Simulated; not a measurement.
Single-point calculation of TiSe$_{2}$

System: TiSe$_{2}$ (slab, 3 atoms in the cell).
Method: DFT, PBE, plane waves, PAW, no spin polarisation.

The geometry comes from this level: r2SCAN. It belongs to a series of runs on one base structure; here: drawn settings. Figures and captions count atoms from 1; the log counts them from 0 in places.

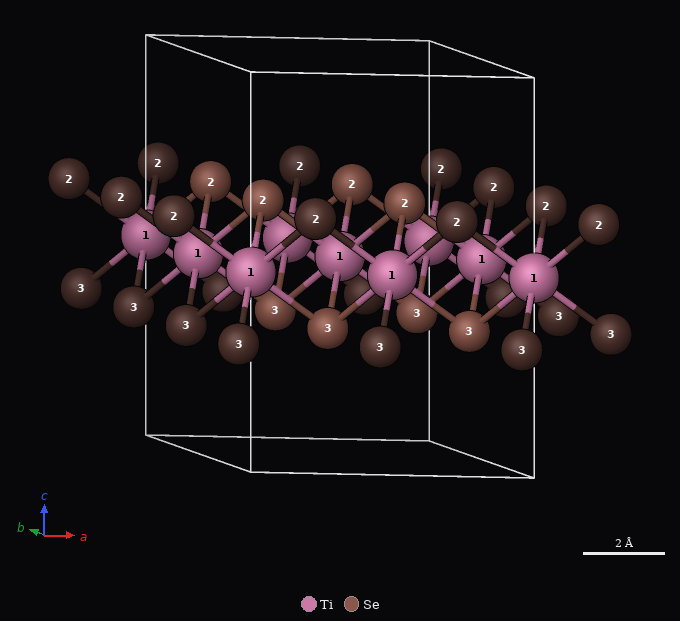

*The structure (ball-and-stick view of the 2 × 2 repeat of the cell, with the vacuum cut short, seen slightly off an axis; neighbours outside the cell are drawn fainter; atoms are numbered from 1 in the order of the input).*

Near neighbours in the crystal (not all of them lie inside the picture): Ti has 6 Se at 2.55 Å; Se has 3 Ti at 2.55 Å.

### Results in brief

| quantity | value |
| --- | --- |
| outcome | converged |
| electrons treated | 44 |
| free energy | −13441.1723 eV |
| Fermi energy | −5.328 eV |
| band gap | none (metallic) |
| hardware | 4 threads of Intel Xeon (Sapphire Rapids), 16 GiB of memory available, shared host |
| wall time | 48 s (CPU time 2.8 min) |
| peak memory | 1.4 GiB |

### Remarks

Settings chosen away from the usual ones: drawn settings. Notes on the run: the optical spectrum is taken on partly filled bands; the exchange-correlation potential is rough where the density is thin.

### The input
```yaml
crystal:
  lattice:
    - [3.5564984318, 0.0, 0.0]
    - [-1.7782492159, 3.0800179905, 0.0]
    - [0.0, 0.0, 30.4902849928]
  atoms:
    - { symbol: Ti, position: [0.0, 0.0, 0.2951759881] }
    - { symbol: Se, position: [0.3333333333, 0.6666666667, 0.3450125323] }
    - { symbol: Se, position: [0.6666666667, 0.3333333333, 0.2453394438] }
  periodic: [true, true, false]
kpoints:
  mp_grid: { grid: [6, 6, 1] }
hamiltonian:
  xc: pbe
scf:
  occupations: { method: fermi_dirac, width: 0.02 }
output:
  optics:
    e_range: [0, 30]
    de: 0.2
    sigma: 0.05
    scissors: 0
    scheme: gaussian
    drude_damping: 0.2
    bands: { spectra_wanted_up_to: 30 }
  write_density: true
  write_potential: true
  elf: true
  volumetric_format: npy
```

Run as:
```bash
dft run input.yaml --threads 4 --pin off --max-ram 5529MiB --backend cpu --events-out ev --progress --plain --runs-dir out
```

### The program's output
```
Engine: dft, x86_64-unknown-linux-gnu
Pseudopotentials: kind: paw
Pseudopotential: Ti, paw, valence charge 12, recommended cutoff 420 eV (normal), Ti.paw
Pseudopotential: Se, paw, valence charge 16, recommended cutoff 420 eV (normal), Se.paw
Functional definition: PBE
  parameter kappa = 0.804
  parameter beta = 0.06672455060314922
  exchange = pbe_x(kappa = kappa, mu = beta*pi^2/3)
  correlation = pbe_c(beta = beta)
Crystal: 3 atoms, lattice volume = 333.993 Å³
Basis set: ecut = 420 eV, 6455 PW (Γ)
Bands: 27, of which v1, the nominal top of the filled ones, is band 22 counted from 1 (21 counted from 0)
Symmetry: 12 space group operations
Space group: P-3m1 (ITA 164), of the structure as read, at distance tolerance 6.9e-5 Å
k-points: 7 of 36
Non-local potential: Ti, projectors of the file, l = 0: 3, l = 1: 2, l = 2: 3, l = 3: 1
Non-local potential: Se, projectors of the file, l = 0: 2, l = 1: 2, l = 2: 3, l = 3: 1
PAW form: soft (Blöchl's): semilocal exchange-correlation on the pseudo side does not see the compensation charge
PAW one-centre angular grid: Ti, 590 points (default); XC on 64 Gauss nodes
PAW one-centre angular grid: Se, 590 points (default); XC on 64 Gauss nodes
Initial density: superposition of atomic densities (neutral atoms: chi_scale 0, normalization atom), corrected by the library's trained network
Initial wavefunctions: pseudopotential atomic-orbital guess
Functional: x = pbe(κ = 0.804, μ = 0.2195149727645171), c = pbe(β = 0.06672455060314922)
SCF iter   1: F=—  HF=-13441.177300 eV  |F-HF|=—  |Δ(HF+E_count)|=         —  Δρ=8.32e-4  dr2=1.88e-3  ethr=1.77e-3  ⟨swp⟩=12.4  Hψ=1073  notcnv=0
preconditioner: auto → LDOS  [insulator: Δε(μ)=0.137 eV  Ē_g=7.023 eV  σ=0.020 eV  W_gap=0.66  n_scr=18 (ndim 8)  ℏωp=8.1 eV  f_vac=0.778  D(μ)=1.90/eV (n_scr^D=8)  ε∞_Penn≈2.3  β→1.0]
SCF iter   2: F=—  HF=-13441.172369 eV  |F-HF|=—  |Δ(HF+E_count)|=   4.93e-3  Δρ=4.22e-4  dr2=1.12e-3  ethr=4.27e-6  ⟨swp⟩=4.1  Hψ=578  notcnv=0  defer=3
SCF iter   3: F=—  HF=-13441.172230 eV  |F-HF|=—  |Δ(HF+E_count)|=   1.38e-4  Δρ=1.58e-4  dr2=1.02e-4  ethr=2.55e-6  ⟨swp⟩=3.6  Hψ=381  notcnv=0  defer=3
SCF iter   4: F=—  HF=-13441.172247 eV  |F-HF|=—  |Δ(HF+E_count)|=   1.70e-5  Δρ=4.65e-5  dr2=8.67e-6  ethr=2.31e-7  ⟨swp⟩=3.4  Hψ=380  notcnv=0  defer=3
SCF iter   5: F=—  HF=-13441.172249 eV  |F-HF|=—  |Δ(HF+E_count)|=   2.01e-6  Δρ=1.23e-5  dr2=5.43e-7  ethr=1.97e-8  ⟨swp⟩=2.9  Hψ=307  notcnv=0  defer=3
SCF iter   6: F=—  HF=-13441.172307 eV  |F-HF|=—  |Δ(HF+E_count)|=   5.78e-5  Δρ=4.23e-6  dr2=1.37e-7  ethr=1.24e-9  ⟨swp⟩=4.1  Hψ=451  notcnv=0  defer=3
SCF iter   7: F=—  HF=-13441.172307 eV  |F-HF|=—  |Δ(HF+E_count)|=   7.48e-8  Δρ=1.64e-6  dr2=1.15e-8  ethr=3.12e-10  ⟨swp⟩=2.6  Hψ=249  notcnv=0  defer=3
SCF iter   8: F=—  HF=-13441.172307 eV  |F-HF|=—  |Δ(HF+E_count)|=   9.53e-9  Δρ=4.65e-7  dr2=1.77e-9  ethr=2.61e-11  ⟨swp⟩=3.0  Hψ=366  notcnv=0  defer=3
SCF iter   9: F=—  HF=-13441.172307 eV  |F-HF|=—  |Δ(HF+E_count)|=  5.09e-10  Δρ=7.64e-8  dr2=2.96e-11  ethr=4.02e-12  ⟨swp⟩=3.0  Hψ=295  notcnv=0  defer=3
SCF iter  10: F=-13441.172307 eV  HF=-13441.172307 eV  |F-HF|=5.82e-11  |Δ(HF+E_count)|=  3.09e-11  Δρ=1.41e-8  dr2=5.75e-13  ethr=1.00e-12  ⟨swp⟩=8.1  Hψ=734  notcnv=0
SCF 1 converged in 10 iterations: F = -13441.172307 eV  dr2 = 5.75e-13
  greatest PAW one-centre occupation: 1.000 electrons in one spin orbital (limit 2), on the Se atom at site 2 (counted from 0), in its partial waves of l = 2
```

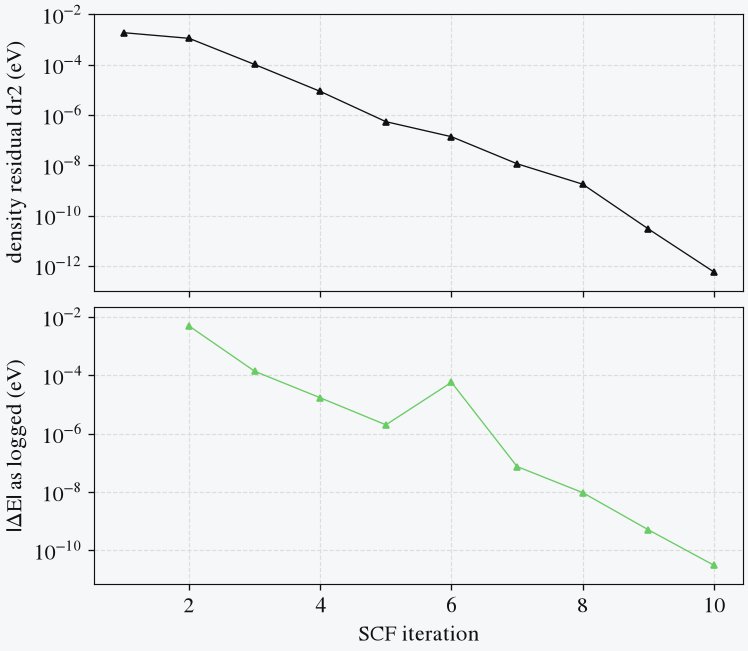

*Convergence of the self-consistent field: density residual dr2 and size of the energy change against the SCF iteration.*

The residual falls at every step.

```
NSCF: frozen V_eff on 7 k-points
Optics k sum: 0 of 7 k-points
Optics k sum: 1 of 7 k-points
Optics k sum: 2 of 7 k-points
Optics k sum: 3 of 7 k-points
Optics k sum: 4 of 7 k-points
Optics k sum: 5 of 7 k-points
Optics k sum: 6 of 7 k-points
Optics k sum: 7 of 7 k-points
Optics k sum: 0 of 7 k-points
Optics k sum: 1 of 7 k-points
Optics k sum: 2 of 7 k-points
Optics k sum: 3 of 7 k-points
Optics k sum: 4 of 7 k-points
Optics k sum: 5 of 7 k-points
Optics k sum: 6 of 7 k-points
Optics k sum: 7 of 7 k-points
Optics k sum: 0 of 7 k-points
Optics k sum: 1 of 7 k-points
Optics k sum: 2 of 7 k-points
Optics k sum: 3 of 7 k-points
Optics k sum: 4 of 7 k-points
Optics k sum: 5 of 7 k-points
Optics k sum: 6 of 7 k-points
Optics k sum: 7 of 7 k-points
Optics k sum: 0 of 7 k-points
Optics k sum: 1 of 7 k-points
Optics k sum: 2 of 7 k-points
Optics k sum: 3 of 7 k-points
Optics k sum: 4 of 7 k-points
Optics k sum: 5 of 7 k-points
Optics k sum: 6 of 7 k-points
Optics k sum: 7 of 7 k-points
WARN: The output density's exchange-correlation potential varies sharply where the density is thin. Do not read a vacuum level from v_tot or v_xc, or from such a field of the output density. On a cell that repeats whose density bears no net charge and no dipole along the vacuum's axis use v_es (v_loc + v_h of the components); under efield.dipole_correction with no amplitude use v_es + v_field, which holds any external_charges[].barrier, or the levels of the report's work_function block, which leave it out; under a non-zero efield.amplitude the vacuum is tilted and has no level; on a cell that repeats and bears such a dipole with no correction it is tilted too, and efield.dipole_correction with no amplitude gives each side of its ramp a level where efield: is served; in a cell that repeats whose density bears a net charge (total_charge, or a fill off its count) it is curved and has none; of a slab under crystal.periodic whose density bears no net charge use v_es, which has a level on each side, short of where the two are joined; of another it falls or rises all the way out and has none; of a slab beside external_charges read slab_vacuum_level instead, which it has where they leave it neutral. The grid or the basis barely resolves most such structure, and the values can differ between equally converged runs; as a rule a tighter scf.convergence.dr2_threshold does not remove it. Where the density itself ripples (under the LDA too) a higher basis.ecutwfc lessens it. The files hold the spikes' plane waves up to the density's cutoff. Files: v_tot_of_output_density and the like, and their columns of v_z.tsv (output.write_potential); v_xc_of_output_density and the like, and their columns of v_comp_z.tsv (output.write_potential_components). Measured: with its Gaussian average of σ = 0.25 Å subtracted twice, the exchange-correlation potential is over 0.1 eV at 1079 of the grid points where the equally averaged density (valence and model cores) is under 1e-3 e/Å³, and 0.694 eV at the most among them, at an averaged density of 6.4e-4 e/Å³. The input density's (outcome.potential() and, of a run that writes arrays, v_tot and v_xc) is over 0.1 eV, so measured, at 1079 points of its own thin density, 0.694 eV at the most. See output.write_potential in the manual, Limitations
WARN: output.optics: on 3 of the rows wanted, those up to 30.000 eV, the energy-loss function is not bounded in the bands left out, and is left empty along some axis. In full: what the bands over the 211 summed would add to eps1, eps2 and the energy-loss function is held between a lower and an upper bound (5 Lanczos steps). eps1, eps2 and their loss function (loss_summed_bands) are given on every row as the summed bands alone make them. Along an axis, on a row where the two bounds hold the loss function to about 1 % of the greater of itself and 0.5 % of |1/eps|, its cell (loss_completed) is given, with the completed eps1 and eps2 that it is formed of (a cell that is left empty reads nan in the table and null in the record). The two bounds hold it so along every axis on 147 of the 150 rows up to 30.000 eV; on the other 3, the lowest at 0.200 eV, those cells are left empty along some axis; the steps ended with no row wanted left that a further step could bound, as where the summed bands' own error is too great, or, of a sum inside the cells of its k-points, where these part, or are assumed to part, too far in what the bands left out add (a denser output.optics.nscf_kmesh narrows that). The run works to bound the rows up to 30.000 eV and no higher ones: a peak of the loss function over that energy may be left empty with no warning. To have the run work for it, set output.optics.bands.spectra_wanted_up_to to a higher energy. perfect_screening_sum, loss_f_sum_n_eff and, beside carriers, perfect_screening_limit are those of loss_summed_bands: over the bounded function the two sums would run over rows that are not all bounded, and lack what the bands left out lay past the top of the energy grid. Bounded is said of the bands left out alone, which are those that the basis at basis.ecutwfc holds: it says nothing of that cutoff, of the k-point mesh, of what the sum inside its cells errs by (eps2_relative_error), of the factors of all_electron_strengths, nor of how far the SCF is converged. The bands left out are taken at the k-points, and what their mean over the points' cells stands off that by is in neither bound: the run's estimate of it, which the test of a row counts in, is 0.01 % of |eps| at the most among the values given; where the mean stood off by over 0.5 % the points' spread read 0.1 to 3 times that
SCF converged after 10 iterations
Free energy (F): -13441.172307 eV
Harris-Foulkes:  -13441.172307 eV  (|F-HF|=5.82e-11)
Internal energy: -13441.170072 eV  (E = F + TS)
E sigma→0 (E₀):  -13441.171190 eV
Entropy (-TS):   -0.002235 eV (-0.745 meV/atom)
Fermi energy:    -5.328116 eV
--- Per-component energies (eV) ---
  E_band       = -1579.914119
  E_kinetic    = 508.811603
  E_local      = -102138.265228  (includes V_loc(G=0)·N_el)
  E_nonlocal   = -1185.326786
  E_hartree    = 50642.298900
  E_xc         = -306.591707
  E_vxc        = -319.164498  (∫ρ·V_xc dr)
  E_paw        = -4868.777212  (= ΣΔE_a)
  E_vpaw       = 269.434202  (= ΣTr[D̂ρ^β])
  E_aug_tail   = -0.001087  (compensation charges beyond the density's cutoff)
  E_ewald      = 43906.681445
  E_smearing   = -0.002235  (= −TS)
  E_closure    = 0.000000  (closes the sum)
  Σ components = -13441.172307   (vs F -13441.172307, Δ=0.00e0)
--- Band table (eV; the first three rows and the last of 7) ---
  k-point 0: bands = ["-62.9965", "-52.5649", "-52.5649", "-52.5646", "-52.5646", "-52.5403", "-52.5403", "-52.5399", "-52.5399", "-52.5283", "-52.5280", "-39.2263", "-39.2090", "-39.2090", "-18.9999", "-18.0231", "-9.8091", "-7.6615", "-7.6615", "-6.6785", "-4.9633", "-4.9633", "-4.9300", "-4.9300", "-4.4834", "-1.8367", "-1.8367"]
  k-point 1: bands = ["-62.9949", "-52.5647", "-52.5646", "-52.5645", "-52.5642", "-52.5405", "-52.5404", "-52.5399", "-52.5399", "-52.5280", "-52.5278", "-39.2302", "-39.2215", "-39.2138", "-18.7237", "-17.9073", "-9.4712", "-8.4565", "-7.5931", "-6.9681", "-6.2144", "-5.9588", "-4.8732", "-4.0955", "-3.9730", "-2.7476", "-2.0547"]
  k-point 2: bands = ["-62.9917", "-52.5647", "-52.5644", "-52.5637", "-52.5635", "-52.5407", "-52.5407", "-52.5400", "-52.5399", "-52.5276", "-52.5274", "-39.2721", "-39.2232", "-39.2120", "-18.0731", "-17.6611", "-9.5517", "-9.0851", "-8.4059", "-7.6118", "-6.7282", "-6.4686", "-5.2055", "-3.9765", "-3.7333", "-2.3772", "-2.0553"]
  k-point 6: bands = ["-62.9893", "-52.5640", "-52.5637", "-52.5637", "-52.5634", "-52.5406", "-52.5406", "-52.5402", "-52.5401", "-52.5272", "-52.5272", "-39.2668", "-39.2668", "-39.2050", "-17.4707", "-17.4707", "-9.3104", "-9.2983", "-9.2983", "-7.9824", "-7.5910", "-7.5910", "-4.3096", "-3.9230", "-3.9230", "-2.4537", "-2.4537"]
  the weakly bound empty levels are not read free of the cell's end (no_gap_told)
```
